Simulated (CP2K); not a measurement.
# CH4AlOS (SMILES C[O][Al][SH]): a chain of runs, part 2 of 2

CP2K 2026.2. Earlier steps stand in the parts before.

### 3 The singlet anion: energy and forces at MNDO (run 2)

File calc.inp:

```
&GLOBAL
   PROJECT_NAME calc
   RUN_TYPE ENERGY_FORCE
   PRINT_LEVEL MEDIUM
&END GLOBAL

&FORCE_EVAL
   METHOD QUICKSTEP
   &DFT
      CHARGE -1
      &QS
         METHOD MNDO
         EPS_DEFAULT 1.0E-10
         &SE
            &COULOMB
               CUTOFF [angstrom] 50
               RC_RANGE [angstrom] 0
            &END COULOMB
            &EXCHANGE
               CUTOFF [angstrom] 50
               RC_RANGE [angstrom] 0
            &END EXCHANGE
         &END SE
      &END QS
      &POISSON
         PERIODIC NONE
         POISSON_SOLVER ANALYTIC
      &END POISSON
      &SCF
         SCF_GUESS ATOMIC
         EPS_SCF 1.0E-07
         MAX_SCF 40
         &OT
            MINIMIZER DIIS
            PRECONDITIONER FULL_SINGLE_INVERSE
         &END OT
         &OUTER_SCF
            EPS_SCF 1.0E-07
            MAX_SCF 10
         &END OUTER_SCF
      &END SCF
      &PRINT
         &MOMENTS
            PERIODIC F
            REFERENCE COM
            MAX_MOMENT 1
         &END MOMENTS
         &MO_CUBES
            NLUMO 5
            NHOMO -1
            WRITE_CUBE F
         &END MO_CUBES
         &HIRSHFELD OFF
         &END HIRSHFELD
      &END PRINT
   &END DFT
   &SUBSYS
      &CELL
         ABC 13.7 18 14.1
         PERIODIC NONE
      &END CELL
      &COORD
         UNIT bohr
         C     12.7631025    20.7366092    13.9945350
         O     13.6087172    18.7160611    12.6409412
         Al    13.8711075    15.8852702    11.5928934
         S     11.7161262    12.8640177    12.7129870
         H     12.0644273    22.2640011    12.7044114
         H     11.1731966    20.2091979    15.2911139
         H     14.3189462    21.5503819    15.1786582
         H     12.5637893    10.9820640    11.3971291
      &END COORD
      &TOPOLOGY
         &CENTER_COORDINATES
         &END CENTER_COORDINATES
      &END TOPOLOGY
   &END SUBSYS
   &PRINT
      &FORCES ON
      &END FORCES
   &END PRINT
&END FORCE_EVAL
```

Run with:

```bash
$ OMP_NUM_THREADS=1 cp2k.psmp -i calc.inp -o calc.out
```

Standard output, cut to the lines that bear on the results:

```text
CP2K| version string:                                       CP2K version 2026.2
[...]
 GLOBAL| Method name                                                        CP2K
[...]
 GLOBAL| Run type                                                   ENERGY_FORCE
[...]
                             - Atoms:                                          8
[...]
                             - Spherical basis functions:                     20
[...]
 Number of electrons:                                                         24
[...]
     1 OT DIIS     0.80E-01    0.0     0.32845329       -24.9013775628 -2.49E+01
[...]
    18 OT DIIS     0.80E-01    0.0     0.00000008       -28.8698935250 -6.96E-13
  *** SCF run converged in    18 steps ***
  Core-core repulsion energy [eV]:                           1178.92679374582417
  Core Hamiltonian energy [eV]:                             -1295.91878545736449
  Two-electron integral energy [eV]:                        -1337.19552579156448
  Electronic energy [eV]:                                   -1964.51654835314685
  Total energy [eV]:                                         -785.58975460732267
  Atomic reference energy [eV]:                               781.84770585264016
  Heat of formation [kcal/mol]:                               -86.29370113368655
[...]
 *** WARNING in qs_scf_post_se.F:140 :: Printing of MO cube files not ***
 *** implemented for Semi-Empirical method.                           ***
 ENERGY| Total FORCE_EVAL ( QS ) energy [hartree]            -28.869893525023716
 FORCES| Atomic forces [hartree/bohr]
 FORCES|   Atom     x               y               z               |f|
 FORCES|      1  5.10666799E-03 -2.88486845E-02 -1.29673310E-02   3.20386693E-02
 FORCES|      2 -1.21963955E-02  4.89167705E-02  2.51630745E-02   5.63452111E-02
 FORCES|      3  2.93249630E-02 -2.55217038E-02 -3.42346945E-02   5.18008216E-02
 FORCES|      4 -2.13561850E-02 -9.24453530E-03  1.69998482E-02   2.88191414E-02
 FORCES|      5 -1.39498691E-03  3.45199741E-03  5.61981550E-04   3.76538150E-03
 FORCES|      6 -3.04453165E-03  3.85967661E-03  3.88614219E-03   6.26644857E-03
 FORCES|      7  2.54349295E-04  2.95933032E-03  2.36856499E-03   3.79900377E-03
 FORCES|      8  3.30611880E-03  4.42714875E-03 -1.77758591E-03   5.80429834E-03
 FORCES| Sum     4.16333634E-17  2.63677968E-16 -8.32667268E-17
 FORCES| Total atomic force                                       2.79629676E-16
[...]
```

Wall time 1.3 s (1 thread of Intel Xeon Platinum 8488C (Sapphire Rapids), shared host); peak memory 0.19 GiB.

### 4 The singlet anion: a structure relaxation at MNDO (run 3)

File run.inp:

```
&GLOBAL
  PROJECT run
  RUN_TYPE GEO_OPT
  PRINT_LEVEL LOW
&END GLOBAL
&FORCE_EVAL
  METHOD Quickstep
  &DFT
    CHARGE -1
    &QS
      METHOD MNDO
      EPS_DEFAULT 1.0E-10
      &SE
        &COULOMB
          CUTOFF [angstrom] 50
          RC_RANGE [angstrom] 0
        &END COULOMB
        &EXCHANGE
          CUTOFF [angstrom] 50
          RC_RANGE [angstrom] 0
        &END EXCHANGE
      &END SE
    &END QS
    &POISSON
      PERIODIC NONE
      POISSON_SOLVER ANALYTIC
    &END POISSON
    &SCF
      SCF_GUESS ATOMIC
      EPS_SCF 1.0E-07
      MAX_SCF 40
      &OT
        MINIMIZER DIIS
        PRECONDITIONER FULL_SINGLE_INVERSE
      &END OT
      &OUTER_SCF
        EPS_SCF 1.0E-07
        MAX_SCF 10
      &END OUTER_SCF
    &END SCF
    &PRINT
      &MOMENTS
        PERIODIC F
        REFERENCE COM
        MAX_MOMENT 1
      &END MOMENTS
      &MULLIKEN OFF
      &END MULLIKEN
      &HIRSHFELD OFF
      &END HIRSHFELD
    &END PRINT
  &END DFT
  &SUBSYS
    &CELL
      ABC 13.7 18 14.1
      PERIODIC NONE
    &END CELL
    &COORD
      UNIT bohr
      C     12.7631025    20.7366092    13.9945350
      O     13.6087172    18.7160611    12.6409412
      Al    13.8711075    15.8852702    11.5928934
      S     11.7161262    12.8640177    12.7129870
      H     12.0644273    22.2640011    12.7044114
      H     11.1731966    20.2091979    15.2911139
      H     14.3189462    21.5503819    15.1786582
      H     12.5637893    10.9820640    11.3971291
    &END COORD
    &TOPOLOGY
      &CENTER_COORDINATES
      &END CENTER_COORDINATES
    &END TOPOLOGY
  &END SUBSYS
&END FORCE_EVAL
&MOTION
  &GEO_OPT
    OPTIMIZER LBFGS
    MAX_ITER 100
    MAX_FORCE 4.5E-04
    RMS_FORCE 3.0E-04
  &END GEO_OPT
  &PRINT
    &TRAJECTORY
      &EACH
        GEO_OPT 1
      &END EACH
    &END TRAJECTORY
    &FORCES ON
      &EACH
        GEO_OPT 1
      &END EACH
    &END FORCES
    &RESTART OFF
    &END RESTART
    &RESTART_HISTORY OFF
    &END RESTART_HISTORY
  &END PRINT
&END MOTION
```

Run with:

```bash
$ OMP_NUM_THREADS=1 cp2k.psmp -i run.inp > run.out 2>&1
```

Standard output, cut to the lines that bear on the results:

```text
CP2K| version string:                                       CP2K version 2026.2
[...]
 GLOBAL| Method name                                                        CP2K
[...]
 GLOBAL| Run type                                                        GEO_OPT
[...]
                             - Atoms:                                          8
[...]
                             - Spherical basis functions:                     20
[...]
 Number of electrons:                                                         24
[...]
     1 OT DIIS     0.80E-01    0.0     0.32845329       -24.9013775628 -2.49E+01
[...]
  *** SCF run converged in    18 steps ***
[...]
 ENERGY| Total FORCE_EVAL ( QS ) energy [hartree]            -28.869893525023716
[...]
 OPT| Step number                                                              1
[...]
 OPT| Total energy [hartree]                                      -28.8740418309
[...]
 OPT| Step number                                                             24
[...]
 OPT| Total energy [hartree]                                      -28.8869465348
[...]
 OPT| Step number                                                             25
[...]
 OPT| Total energy [hartree]                                      -28.8869493692
[...]
 ***                    GEOMETRY OPTIMIZATION COMPLETED                      ***
[...]
    14 OT DIIS     0.80E-01    0.0     0.00000010       -28.8869493692 -8.10E-13
  *** SCF run converged in    14 steps ***
  Core-core repulsion energy [eV]:                           1208.58284147599966
  Core Hamiltonian energy [eV]:                             -1295.21533321790366
  Two-electron integral energy [eV]:                        -1398.84275197582133
  Electronic energy [eV]:                                   -1994.63670920581467
  Total energy [eV]:                                         -786.05386772981478
  Atomic reference energy [eV]:                               781.84770585264016
  Heat of formation [kcal/mol]:                               -96.99640484230206
[...]
 SE_DIPOLE| Moment [Debye]          1.67548757      -1.49196888      -1.96565781
 SE_DIPOLE| Derivative [a.u.]       0.00000000       0.00000000       0.00000000
 ENERGY| Total FORCE_EVAL ( QS ) energy [hartree]            -28.886949369185551
[...]
```

Run time: 5.7 s. Hardware: 1 thread of Intel Xeon Platinum 8488C (Sapphire Rapids), shared host; peak memory 0.19 GiB.

Step by step:

| step | energy from the first frame kept (eV) | largest force (eV/Å) |
| --- | --- | --- |
| 1 | 0.0000 | 1.5972 |
| 3 | -0.1327 | 0.3147 |
| 5 | -0.1670 | 0.5307 |
| 7 | -0.1963 | 0.3529 |
| 9 | -0.2131 | 0.2015 |
| 11 | -0.2150 | 0.2109 |
| 13 | -0.2347 | 0.5625 |
| 15 | -0.3018 | 0.6104 |
| 17 | -0.3246 | 0.4954 |
| 19 | -0.3379 | 0.1851 |
| 21 | -0.3460 | 0.4061 |
| 23 | -0.3509 | 0.0794 |
| 25 | -0.3512 | 0.0189 |
| 26 | -0.3512 | 0.0189 |

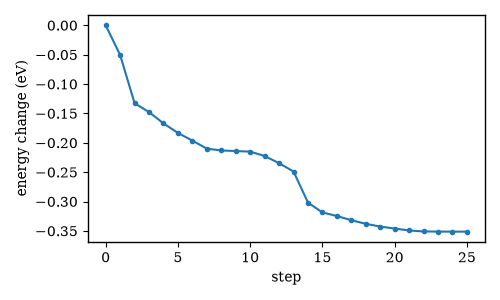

Energy along the run.

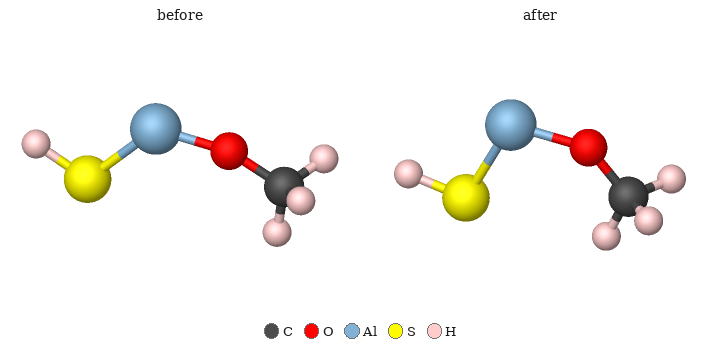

Before and after, at one scale.

After the run. Bond lengths: C1–O2 1.350 Å, O2–Al3 1.694 Å, Al3–S4 2.129 Å, C1–H5 1.129 Å, C1–H6 1.123 Å, C1–H7 1.128 Å, S4–H8 1.295 Å. Angles: C1–O2–Al3 139.2°, O2–Al3–S4 107.3°, O2–C1–H5 111.4°, O2–C1–H6 115.7°, O2–C1–H7 111.5°, Al3–S4–H8 99.8°, H5–C1–H6 106.0°, H5–C1–H7 105.6°, H6–C1–H7 106.0°.

### 5 Energy and gradient at MNDO (run 4)

File molecule.inp:

```
&GLOBAL
 PROJECT molecule
 RUN_TYPE ENERGY_FORCE
 PRINT_LEVEL MEDIUM
&END GLOBAL

&FORCE_EVAL
 METHOD QS
 &DFT
  CHARGE 0
  MULTIPLICITY 2
  LSD T
  &QS
   METHOD MNDO
   EPS_DEFAULT 1.0E-10
   &SE
    &COULOMB
     CUTOFF [angstrom] 50
     RC_RANGE [angstrom] 0
    &END COULOMB
    &EXCHANGE
     CUTOFF [angstrom] 50
     RC_RANGE [angstrom] 0
    &END EXCHANGE
   &END SE
  &END QS
  &POISSON
   PERIODIC NONE
   POISSON_SOLVER ANALYTIC
  &END POISSON
  &SCF
   SCF_GUESS ATOMIC
   EPS_SCF 1.0E-07
   MAX_SCF 100
   ADDED_MOS 2
   &DIAGONALIZATION
    ALGORITHM STANDARD
   &END DIAGONALIZATION
   &MIXING
    METHOD DIRECT_P_MIXING
    ALPHA 0.4
   &END MIXING
  &END SCF
  &PRINT
   &MOMENTS
    PERIODIC F
    REFERENCE COM
    MAX_MOMENT 1
   &END MOMENTS
   &MO ON
    ENERGIES T
    OCCUPATION_NUMBERS T
    NDIGITS 6
    &EACH
     QS_SCF 0
    &END EACH
    ADD_LAST NUMERIC
   &END MO
   &HIRSHFELD OFF
   &END HIRSHFELD
  &END PRINT
 &END DFT
 &SUBSYS
  &CELL
   ABC [angstrom] 13.7 17.5 14.2
   PERIODIC NONE
  &END CELL
  &COORD
   UNIT bohr
   C     12.9653675    20.7274988    13.8574410
   O     14.3602442    19.3876546    12.1927454
   Al    14.6116969    16.3861629    11.1062908
   S     11.8442175    14.1833451    13.0228775
   H     11.9474816    22.3398547    12.9015665
   H     11.4760214    19.6326047    14.8993963
   H     14.1888272    21.6268157    15.3548128
   H     12.2739809    11.9996872    12.0051202
  &END COORD
  &TOPOLOGY
   &CENTER_COORDINATES
   &END CENTER_COORDINATES
  &END TOPOLOGY
 &END SUBSYS
 &PRINT
  &FORCES ON
  &END FORCES
 &END PRINT
&END FORCE_EVAL
```

Run with:

```bash
$ OMP_NUM_THREADS=1 cp2k.psmp -i molecule.inp > molecule.out 2>&1
```

Standard output, cut to the lines that bear on the results:

```text
CP2K| version string:                                       CP2K version 2026.2
[...]
 GLOBAL| Method name                                                        CP2K
[...]
 GLOBAL| Run type                                                   ENERGY_FORCE
[...]
                             - Atoms:                                          8
[...]
                             - Spherical basis functions:                     20
[...]
 Number of electrons:                                                         12
[...]
     1 P_Mix/Diag. 0.40E+00    0.0     0.57138226       -23.7200220315 -2.37E+01
[...]
    21 DIIS/Diag.  0.55E-07    0.0     0.00000010       -28.8166310664 -1.60E-13
  *** SCF run converged in    21 steps ***
  Core-core repulsion energy [eV]:                           1208.58280429037177
  Core Hamiltonian energy [eV]:                             -1272.61028822860521
  Two-electron integral energy [eV]:                        -1440.22585092364147
  Electronic energy [eV]:                                   -1992.72321369042629
  Total energy [eV]:                                         -784.14040940005430
  Atomic reference energy [eV]:                               781.84770585264016
  Heat of formation [kcal/mol]:                               -52.87100400846800
[...]
 ENERGY| Total FORCE_EVAL ( QS ) energy [hartree]            -28.816631066380825
 FORCES| Atomic forces [hartree/bohr]
 FORCES|   Atom     x               y               z               |f|
 FORCES|      1 -1.15287760E-02  2.12947956E-02  1.65182570E-02   2.93126902E-02
 FORCES|      2  1.57195328E-02 -3.70278680E-02 -2.50039841E-02   4.73641841E-02
 FORCES|      3 -2.37032091E-02  2.56808662E-02  2.91120552E-02   4.54847312E-02
 FORCES|      4  1.77454739E-02  2.05702573E-03 -1.57258479E-02   2.37999053E-02
 FORCES|      5  2.18237731E-03 -3.72892835E-03 -1.03093846E-03   4.44190404E-03
 FORCES|      6  2.35783713E-03 -2.39350222E-03 -2.83453510E-03   4.39577503E-03
 FORCES|      7  3.12098553E-04 -3.07708111E-03 -3.07178250E-03   4.35909181E-03
 FORCES|      8 -3.08533458E-03 -2.80530786E-03  2.03677588E-03   4.64085096E-03
 FORCES| Sum     5.63785130E-17  6.24500451E-17  1.38777878E-16
 FORCES| Total atomic force                                       1.62289384E-16
[...]
```

Run time: 0.94 s. Hardware: 1 thread of Intel Xeon Platinum 8488C (Sapphire Rapids), shared host; peak memory 0.19 GiB.

### 6 Summary of results

What follows sums up all 2 parts.

| quantity | value |
| --- | --- |
| run 1, MNDO: total energy at the end | -28.82754 Eh |
| run 1, MNDO: dipole moment | 2.31 D |
| run 1, MNDO: heat of formation | -59.7 kcal/mol |
| singlet anion, run 2: total energy | -28.86989 Eh |
| singlet anion, run 2: heat of formation at this unrelaxed shape | -86.3 kcal/mol |
| singlet anion, run 2: largest force on an atom | 2.897 eV/Å |
| singlet anion, run 3: total energy at the end | -28.88695 Eh |
| singlet anion, run 3: heat of formation | -97.0 kcal/mol |
| run 4, MNDO: total energy | -28.81663 Eh |
| run 4, MNDO: dipole moment | 2.62 D |
| run 4, MNDO: HOMO energy (highest over α and β) | -8.70 eV |
| run 4, MNDO: LUMO energy (lowest over α and β) | -1.75 eV |
| run 4, MNDO: heat of formation at this unrelaxed shape | -52.9 kcal/mol |
| run 4, MNDO: largest force on an atom | 2.436 eV/Å |
| adiabatic electron affinity (to the singlet anion, no zero-point term) | 1.616 eV |

In words: The adiabatic electron affinity (to the singlet anion, no zero-point term) is 1.62 eV (37 kcal/mol). The largest force (run 4, MNDO) is 2.44 eV/Å: the shape isn't a stationary point for this species at this level. The optimisation (run 1, MNDO) took 33 steps. The optimisation (singlet anion, run 3) took 25 steps.
